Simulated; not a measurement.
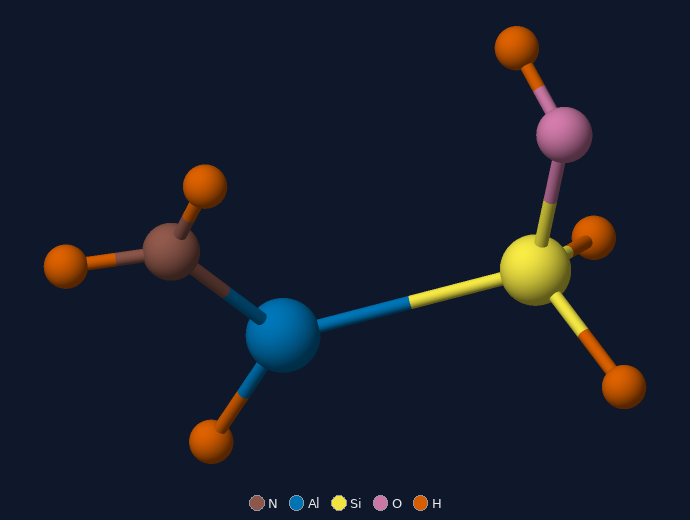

Sticks follow a distance rule. Harmonic vibrations computed with RKS PBE0-D4/def2-TZVP at a stationary point of the same level.

> Minimum or transition state?

A minimum: no imaginary frequency, and the lowest mode lies at 59 cm⁻¹.

> List the wavenumbers.

24 modes: 59, 76, 176, 238, 292, 366, 449, 463, 534, 548, 717, 731, 808, 824, 866, 903, 939, 1568, 1909, 2152, 2200, 3600, 3691, 3926 cm⁻¹.

A run of the PBE0-D4/def2-TZVP vibrational analysis behind this (10 atoms in its input) took 2.1 min on 2 threads of Arm Neoverse V2. The host was shared, so the time is rough. The program was a development build.
